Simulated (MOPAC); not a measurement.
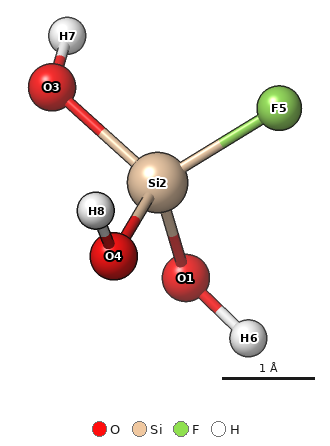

**Figure 1.** The structure as given in the input (ball-and-stick view, seen at an oblique angle; atoms are numbered from 1 in the order of the input). Bond lengths as drawn: F–Si 1.59 Å, H–O 0.96 Å and O–Si 1.62 Å.

**SiH₃O₃F: property calculation**

- system: SiH₃O₃F
- method: AM1, closed shell, COSMO solvent methanol (MOPAC 23.2.5)

The geometry comes from this level: PBE0-D4/def2-TZVP.

The input (input.mop):
```
AM1 ENPART MULLIK DAMP=1.0 ITRY=400 1SCF LOCALIZE DISP EPS=32.6 PL THREADS=1 AUX(PRECISION=6)
properties of FH3O3Si

O     0.000000  0    0.000000  0    0.000000  0   0   0   0
Si    1.618816  1    0.000000  0    0.000000  0   1   0   0
O     1.618890  1  109.909600  1    0.000000  0   2   1   0
O     1.618873  1  109.887680  1  121.043520  1   2   1   3
F     1.594270  1  109.040150  1  119.487460  1   2   1   4
H     0.957681  1  118.531370  1   58.978020  1   1   2   5
H     0.957653  1  118.528750  1   58.700330  1   3   2   5
H     0.957735  1  118.523700  1   59.183880  1   4   2   5
```

Run on 1 thread of Arm Neoverse N1, 16 GiB of memory available, shared host.

Launch command:
```bash
mopac input.mop
```

Log:
```
MOPAC v23.2.5
AM1 CALCULATION RESULTS

 *  AM1        - The AM1 Hamiltonian to be used
 *  EPS=32.6   - USE COSMO IMPLICIT SOLVATION MODEL
 *  1SCF       - DO 1 SCF AND THEN STOP
 *  THREADS=1  - MULTI-THREADING NOT USED
 *  ITRY=      - DO A MAXIMUM OF   400 ITERATIONS FOR SCF
 *  DAMP=      - DAMP SCF OSCILLATIONS USING DAMP=  1.00
 *  AUX        - OUTPUT AUXILIARY INFORMATION
 *  ENPART     - ENERGY TO BE PARTITIONED INTO COMPONENTS
 *  DISP       - PRINT DISPERSION AND HYDROGEN BOND ENERGIES
 *  LOCALIZE   - LOCALIZED ORBITALS TO BE PRINTED
 *  MULLIK     - THE MULLIKEN ANALYSIS TO BE PERFORMED
 *  PL         - MONITOR CONVERGENCE IN DENSITY MATRIX
AM1 ENPART MULLIK DAMP=1.0 ITRY=400 1SCF LOCALIZE DISP EPS=32.6 PL THREADS=1 AUX(PRECISION=6)
 properties of FH3O3Si

  ATOM    CHEMICAL      BOND LENGTH      BOND ANGLE     TWIST ANGLE
 NUMBER    SYMBOL       (ANGSTROMS)      (DEGREES)       (DEGREES)
   (I)                     NA:I           NB:NA:I       NC:NB:NA:I       NA    NB    NC
     1       O          0.00000000       0.0000000       0.0000000        0     0     0
     2      Si          1.61881600  *    0.0000000       0.0000000        1     0     0
     3       O          1.61889000  *  109.9096000  *    0.0000000        2     1     0
     4       O          1.61887300  *  109.8876800  *  121.0435200  *     2     1     3
     5       F          1.59427000  *  109.0401500  *  119.4874600  *     2     1     4
     6       H          0.95768100  *  118.5313700  *   58.9780200  *     1     2     5
     7       H          0.95765300  *  118.5287500  *   58.7003300  *     3     2     5
     8       H          0.95773500  *  118.5237000  *   59.1838800  *     4     2     5

          CARTESIAN COORDINATES

    NO.       ATOM           X           Y           Z

     1         O          0.0000      0.0000      0.0000
     2        Si          1.6188      0.0000      0.0000
     3         O          2.1701      1.5221      0.0000
     4         O          2.1695     -0.7850      1.3043
     5         F          2.1389     -0.7414     -1.3121
     6         H         -0.4574     -0.8411     -0.0228
     7         H          1.9396      2.0921     -0.7342
     8         H          3.1162     -0.8761      1.4174

           Empirical Formula: H3 O3 Si F  =     8 atoms

      MOLECULAR POINT GROUP   :   C3

      RHF CALCULATION, NO. OF DOUBLY OCCUPIED LEVELS = 16

 ITERATION   1 PLS= 0.100E+01 0.000E+00 ENERGY     3493.824103 DELTAE 3393.8241034
 ITERATION   2 PLS= 0.117E+01 0.000E+00 ENERGY     -253.060491 DELTAE-3746.8845941
 ITERATION   3 PLS= 0.722E-01 0.000E+00 ENERGY     -281.004094 DELTAE  -27.9436038
 ITERATION   4 PLS= 0.464E-01 0.000E+00 ENERGY     -335.461993 DELTAE  -54.4578986
 ITERATION   5 PLS= 0.523E-02 0.000E+00 ENERGY     -300.300348 DELTAE   35.1616453
 ITERATION   6 PLS= 0.596E-02 0.000E+00 ENERGY     -300.673456 DELTAE   -0.3731086
 ITERATION   7 PLS= 0.371E-02 0.000E+00 ENERGY     -300.885302 DELTAE   -0.2118456
 ITERATION   8 PLS= 0.815E-03 0.000E+00 ENERGY     -300.776223 DELTAE    0.1090794
 ITERATION   9 PLS= 0.113E-03 0.000E+00 ENERGY     -300.776345 DELTAE   -0.0001221
 ITERATION   1 PLS= 0.409E-04 0.000E+00 ENERGY     -312.129406 DELTAE -412.1294060
 ITERATION   2 PLS= 0.168E-01 0.000E+00 ENERGY     -312.574769 DELTAE   -0.4453631
 ITERATION   3 PLS= 0.566E-02 0.000E+00 ENERGY     -312.628796 DELTAE   -0.0540268
 ITERATION   4 PLS= 0.225E-02 0.000E+00 ENERGY     -312.646795 DELTAE   -0.0179990
 ITERATION   5 PLS= 0.934E-04 0.000E+00 ENERGY     -312.639915 DELTAE    0.0068796
 ITERATION   6 PLS= 0.557E-04 0.000E+00 ENERGY     -312.639945 DELTAE   -0.0000297

 -------------------------------------------------------------------------------
 AM1 ENPART MULLIK DAMP=1.0 ITRY=400 1SCF LOCALIZE DISP EPS=32.6 PL THREADS=1 AUX(PRECISION=6)
 properties of FH3O3Si

     1SCF WAS SPECIFIED, SO BFGS WAS NOT USED
     SCF FIELD WAS ACHIEVED

                              AM1 CALCULATION

          FINAL HEAT OF FORMATION =       -312.63997 KCAL/MOL =   -1308.08565 KJ/MOL

          TOTAL ENERGY            =     -36375.31933 KCAL/MOL = ELECTRONIC ENERGY + CORE-CORE REPULSION + SOLVATION ENERGY
          ENERGY OF ATOMS         =      36062.67936 KCAL/MOL
                              SUM =       -312.63997 KCAL/MOL
          DISPERSION ENERGY       =          0.00000 KCAL/MOL
                              SUM =       -312.63997 KCAL/MOL = FINAL HEAT OF FORMATION

          VAN DER WAALS AREA      =        104.07 SQUARE ANGSTROMS

          TOTAL ENERGY            =      -1577.38314 EV
          ELECTRONIC ENERGY       =      -1517.60253 EV
          CORE-CORE REPULSION     =        -59.78061 EV

          DIELECTRIC ENERGY       =         -0.53786 EV
          COSMO AREA              =        104.07 SQUARE ANGSTROMS
          COSMO VOLUME            =         89.77 CUBIC ANGSTROMS

          IONIZATION POTENTIAL    =         12.678362 EV
          HOMO LUMO ENERGIES (EV) =        -12.678  2.071
          NO. OF FILLED LEVELS    =         16
          MOLECULAR WEIGHT        =         98.1058         POINT GROUP:  C3

          MOLECULAR DIMENSIONS (Angstroms)

            Atom       Atom       Distance
            H     7    H     6     3.85423
            H     8    O     1     3.38643
            O     4    F     5     2.22611

          SCF CALCULATIONS        =          2

          WALL-CLOCK TIME         =      0.039 SECONDS
          COMPUTATION TIME        =      0.015 SECONDS

  ATOM    CHEMICAL      BOND LENGTH      BOND ANGLE     TWIST ANGLE
 NUMBER    SYMBOL       (ANGSTROMS)      (DEGREES)       (DEGREES)
   (I)                     NA:I           NB:NA:I       NC:NB:NA:I       NA    NB    NC
     1       O          0.00000000       0.0000000       0.0000000        0     0     0
     2      Si          1.61881600  *    0.0000000       0.0000000        1     0     0
     3       O          1.61889000  *  109.9096000  *    0.0000000        2     1     0
     4       O          1.61887300  *  109.8876800  *  121.0435200  *     2     1     3
     5       F          1.59427000  *  109.0401500  *  119.4874600  *     2     1     4
     6       H          0.95768100  *  118.5313700  *   58.9780200  *     1     2     5
     7       H          0.95765300  *  118.5287500  *   58.7003300  *     3     2     5
     8       H          0.95773500  *  118.5237000  *   59.1838800  *     4     2     5

                             CARTESIAN COORDINATES

   1    O        0.000000000     0.000000000     0.000000000
   2   Si        1.618816000     0.000000000     0.000000000
   3    O        2.170108093     1.522130697     0.000000000
   4    O        2.169519939    -0.785046524     1.304291730
   5    F        2.138915733    -0.741396517    -1.312068712
   6    H       -0.457426609    -0.841067096    -0.022802090
   7    H        1.939581696     2.092073087    -0.734249631
   8    H        3.116179434    -0.876126975     1.417413265

           Empirical Formula: H3 O3 Si F  =     8 atoms

      MOLECULAR POINT GROUP   :   C3

                  EIGENVALUES
 -47.88788 -36.46729 -36.46492 -36.39931 -19.66051 -18.19264 -18.18792 -16.72681
 -14.97760 -14.97585 -13.88598 -13.36163 -13.36062 -13.03838 -12.68097 -12.67836
   2.07111   2.16294   2.16672   3.36167   5.96544   5.97001   6.19791

              NET ATOMIC CHARGES AND DIPOLE CONTRIBUTIONS

  ATOM NO.   TYPE          CHARGE      No. of ELECS.   s-Pop       p-Pop
    1          O          -0.738662        6.7387     1.83300     4.90567
    2         Si           1.875860        2.1241     0.66683     1.45731
    3          O          -0.738716        6.7387     1.83304     4.90568
    4          O          -0.738632        6.7386     1.83306     4.90557
    5          F          -0.519497        7.5195     1.88133     5.63816
    6          H           0.286786        0.7132     0.71321
    7          H           0.286440        0.7136     0.71356
    8          H           0.286420        0.7136     0.71358
 DIPOLE           X         Y         Z       TOTAL
 POINT-CHG.     0.177    -0.251    -0.445     0.541
 HYBRID         0.226    -0.318    -0.564     0.686
 SUM            0.403    -0.569    -1.009     1.227

          ATOMIC ORBITAL ELECTRON POPULATIONS

     Atom    s        px        py        pz
    1  O   1.83300   1.52813   1.45378   1.92376
    2 Si   0.66683   0.50060   0.49325   0.46345
    3  O   1.83304   1.83205   1.50347   1.57016
    4  O   1.83306   1.33865   1.84239   1.72454
    5  F   1.88133   1.91759   1.89908   1.82149
    6  H   0.71321
    7  H   0.71356
    8  H   0.71358

          NUMBER OF ITERATIONS =  17
          LOCALIZATION VALUE =  12.812628760

 NUMBER OF CENTERS  LMO ENERGY     COMPOSITION OF ORBITALS
                                   (AS PERCENT OF THE LMO)

  1    1.0117        -33.02444   F  5 99.42
  2    1.4108        -30.57266   F  5 82.41   SI 2 17.21
  3    1.0236        -24.90120   O  4 98.84   SI 2  1.02
  4    1.0236        -24.90028   O  3 98.84   SI 2  1.02
  5    1.0236        -24.89839   O  1 98.84   SI 2  1.02
  6    1.9072        -21.95291   O  3 63.12   H  7 35.45   SI 2  1.33
  7    1.9073        -21.95016   O  4 63.12   H  8 35.46   SI 2  1.33
  8    1.9070        -21.94700   O  1 63.14   H  6 35.44   SI 2  1.34
  9    1.5253        -21.88522   O  3 78.03   SI 2 21.62
 10    1.5254        -21.88280   O  4 78.03   SI 2 21.62
 11    1.5256        -21.87932   O  1 78.02   SI 2 21.63
 12    1.0689        -14.62874   F  5 96.68   SI 2  2.95
 13    1.0689        -14.62731   F  5 96.68   SI 2  2.95
 14    1.0815        -13.30042   O  3 96.09   SI 2  3.56
 15    1.0815        -13.29959   O  4 96.09   SI 2  3.56
 16    1.0816        -13.29623   O  1 96.09   SI 2  3.56

                     LOCALIZED ORBITALS

    ROOT NO.    1           2           3           4           5           6

           -33.02444   -30.57266   -24.90120   -24.90028   -24.89839   -21.95291

  S  O   1   0.00721    -0.00733    -0.00858     0.01163     0.82246    -0.00360
 PX  O   1   0.01398    -0.02410    -0.01178     0.01675    -0.29924    -0.00381
 PY  O   1  -0.00270     0.01603     0.00775    -0.00943     0.47156     0.00052
 PZ  O   1   0.00416     0.01886    -0.00599    -0.00837    -0.00167     0.00630

  S Si   2  -0.05427     0.25610    -0.02498    -0.02496    -0.02497    -0.04610
 PX Si   2   0.01446     0.10647    -0.07278     0.05819    -0.03683    -0.05848
 PY Si   2  -0.02062    -0.15177    -0.03615     0.01805     0.09080    -0.01137
 PZ Si   2  -0.03653    -0.26851     0.05468     0.07667    -0.00244    -0.08758

  S  O   3   0.00720    -0.00732     0.01172     0.82245    -0.00858     0.27473
 PX  O   3  -0.00939     0.00077    -0.00360     0.33044     0.01259    -0.20177
 PY  O   3  -0.01146     0.02536    -0.01664     0.19869     0.00797     0.41454
 PZ  O   3  -0.00018     0.02343    -0.01242     0.40409     0.00353    -0.58583

  S  O   4   0.00721    -0.00732     0.82250    -0.00859     0.01169     0.01334
 PX  O   4  -0.00222    -0.00691    -0.34146    -0.00325     0.00320     0.00106
 PY  O   4   0.01083     0.00166    -0.23085    -0.01223     0.00267     0.01407
 PZ  O   4  -0.00991     0.03376     0.37678     0.00861    -0.02059    -0.01787

  S  F   5   0.81673     0.52122     0.00992     0.01001     0.00997    -0.00398
 PX  F   5   0.18658    -0.24246     0.00125    -0.01204    -0.00230     0.00539
 PY  F   5  -0.26590     0.34555     0.01236     0.00683    -0.00048    -0.00360
 PZ  F   5  -0.47078     0.61178     0.00974     0.00771     0.01565     0.00061

  S  H   6  -0.00529     0.00491     0.00360    -0.00985     0.00846     0.00110

  S  H   7  -0.00529     0.00486    -0.00990     0.00845     0.00362     0.59544

  S  H   8  -0.00530     0.00496     0.00845     0.00366    -0.00992    -0.00783

    ROOT NO.    7           8           9          10          11          12

           -21.95016   -21.94700   -21.88522   -21.88280   -21.87932   -14.62874

  S  O   1   0.01335    -0.27486     0.01334     0.00231     0.40340     0.01042
 PX  O   1   0.02088     0.32102     0.01567     0.01714     0.75279     0.02139
 PY  O   1  -0.00871     0.67271     0.00101    -0.01309    -0.22507    -0.01675
 PZ  O   1   0.00279     0.01561    -0.00361     0.01872     0.01024     0.00601

  S Si   2  -0.04605     0.04607    -0.29243    -0.29247     0.29257     0.00004
 PX Si   2   0.08499    -0.03056    -0.08740    -0.17751    -0.35650     0.07692
 PY Si   2   0.03218     0.10152    -0.34746     0.15676    -0.05984     0.14463
 PZ Si   2  -0.05449     0.00092     0.04812    -0.27311     0.00636    -0.05123

  S  O   3  -0.00370    -0.01335    -0.40354     0.01339    -0.00231    -0.02354
 PX  O   3  -0.00344     0.01357     0.37312    -0.00191     0.02722     0.01524
 PY  O   3   0.00543     0.01729     0.66547    -0.01601     0.00830     0.03140
 PZ  O   3   0.00371     0.00603     0.18809    -0.00107     0.00160     0.01568

  S  O   4   0.27467     0.00366     0.00230    -0.40347    -0.01338     0.01309
 PX  O   4   0.74180    -0.00080     0.00645     0.04445     0.00622    -0.00587
 PY  O   4  -0.04882    -0.00341     0.02664    -0.41399    -0.00444    -0.00316
 PZ  O   4   0.05580    -0.00652    -0.00797     0.66643     0.01417    -0.01589

  S  F   5  -0.00390     0.00394     0.00759     0.00754    -0.00757    -0.00001
 PX  F   5  -0.00411    -0.00154    -0.00087     0.00514     0.02647     0.43341
 PY  F   5  -0.00424    -0.00380     0.02847    -0.00095    -0.00412     0.83090
 PZ  F   5  -0.00270     0.00506     0.01116     0.03011    -0.01475    -0.29755

  S  H   6  -0.00780    -0.59529    -0.03526    -0.00180    -0.00318     0.00206

  S  H   7   0.00116     0.00783     0.00315    -0.03529     0.00186     0.01305

  S  H   8   0.59545    -0.00117    -0.00170     0.00315     0.03532    -0.01511

    ROOT NO.   13          14          15          16

           -14.62731   -13.30042   -13.29959   -13.29623

  S  O   1   0.02115     0.02291    -0.00084     0.00373
 PX  O   1   0.02771     0.03106     0.00660    -0.01906
 PY  O   1  -0.00798    -0.00886    -0.01074    -0.01145
 PZ  O   1  -0.00917     0.00919    -0.00884     0.97998

  S Si   2  -0.00001     0.00052    -0.00042    -0.00046
 PX Si   2   0.14282     0.15668     0.00343     0.00465
 PY Si   2  -0.04664    -0.05183     0.16467    -0.00608
 PZ Si   2   0.08298    -0.09127     0.09190     0.18854

  S  O   3  -0.00153    -0.00386    -0.02282    -0.00074
 PX  O   3  -0.01460     0.79042     0.02230    -0.00046
 PY  O   3   0.00031    -0.30682     0.02481    -0.00705
 PZ  O   3  -0.00396    -0.49192     0.00282    -0.01376

  S  O   4  -0.01960     0.00062     0.00377    -0.02287
 PX  O   4  -0.00636    -0.00788     0.01374     0.00223
 PY  O   4  -0.01950     0.00230     0.83181    -0.02458
 PZ  O   4   0.03116     0.01330     0.51845     0.02277

  S  F   5   0.00000    -0.02184     0.02194     0.02190
 PX  F   5   0.82223    -0.00219    -0.01318    -0.01347
 PY  F   5  -0.25966    -0.01348     0.00257     0.01894
 PZ  F   5   0.47253    -0.02367     0.02388     0.01446

  S  H   6  -0.01624    -0.01674     0.01152    -0.00055

  S  H   7   0.00986     0.00054     0.01671     0.01150

  S  H   8   0.00632    -0.01135    -0.00054     0.01670

          BONDING CONTRIBUTION OF EACH M.O.

  0.0372  1.0730  0.0765  0.0765  0.0766  1.8811  1.8812  1.8808  1.2854  1.2855
  1.2860  0.2164  0.2164  0.2581  0.2582  0.2584 -1.7771 -1.5999 -1.6003 -1.6215
 -1.8179 -1.8178 -1.8126

            For more detail of energy partitioning, add keyword 'LARGE'

                    Total contribution from hydrogen bonds:         0.000 disp.:    0.000 Tot:     0.000 kcal/mol

***  SUMMARY OF ENERGY PARTITION  ***
 ---------------------------------------
     ONE-CENTER TERMS

 ELECTRON-NUCLEAR  (ONE-ELECTRON)        -2626.4041 EV
 ELECTRON-ELECTRON (TWO-ELECTRON)         1153.9557 EV

 TOTAL OF ONE-CENTER TERMS               -1472.4485 EV
 ---------------------------------------
     TWO-CENTER TERMS

 RESONANCE ENERGY                          -95.3243 EV
 EXCHANGE ENERGY                           -31.1946 EV

 EXCHANGE + RESONANCE ENERGY:             -126.5189 EV

 ELECTRON-ELECTRON REPULSION              2265.7145 EV
 ELECTRON-NUCLEAR ATTRACTION             -4733.9950 EV
 NUCLEAR-NUCLEAR REPULSION                2490.4026 EV

 TOTAL ELECTROSTATIC INTERACTION            22.1221 EV

 GRAND TOTAL OF TWO-CENTER TERMS          -104.3968 EV
 ---------------------------------------
 ETOT (EONE + ETWO)                      -1576.8453 EV

           MULLIKEN POPULATION ANALYSIS

        MULLIKEN POPULATIONS AND CHARGES

      NO.  ATOM   POPULATION      CHARGE
        1    O     6.835834     -0.835834
        2   Si     1.866471      2.133529
        3    O     6.835854     -0.835854
        4    O     6.835768     -0.835768
        5    F     7.575874     -0.575874
        6    H     0.683132      0.316868
        7    H     0.683518      0.316482
        8    H     0.683549      0.316451

 *                    *
 * JOB ENDED NORMALLY *
 *                    *

 TOTAL JOB TIME:             0.05 SECONDS

 == MOPAC DONE ==
```

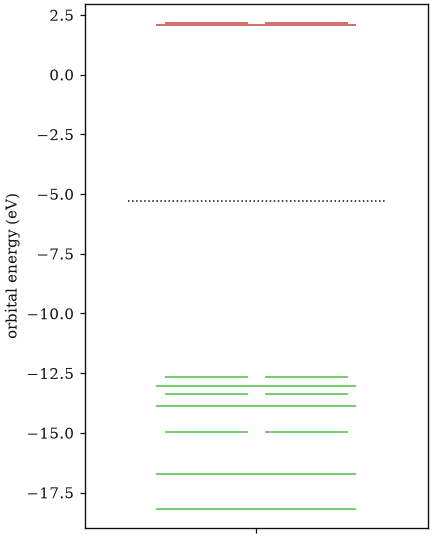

**Figure 2.** Orbital energies near the frontier; the dotted line parts filled from empty levels, and levels within 0.02 eV of each other stand side by side. Highest filled −12.68 eV, lowest empty 2.07 eV, 14.75 eV apart.

Results in brief:

```json
{"quantity": "outcome", "value": "converged"}
{"quantity": "total energy", "value": "−57.967761 hartree"}
{"quantity": "dispersion energy", "value": "0.000000 hartree"}
{"quantity": "heat of formation", "value": "−312.64 kcal/mol"}
{"quantity": "basis functions", "value": "23"}
{"quantity": "HOMO", "value": "−12.68 eV"}
{"quantity": "LUMO", "value": "2.07 eV"}
{"quantity": "dipole moment", "value": "1.23 D"}
{"quantity": "peak memory", "value": "0.12 GiB"}
```

Notes:

Settings chosen away from the usual ones: converger; damp; itry. MOPAC's energies along a path are heats of formation.
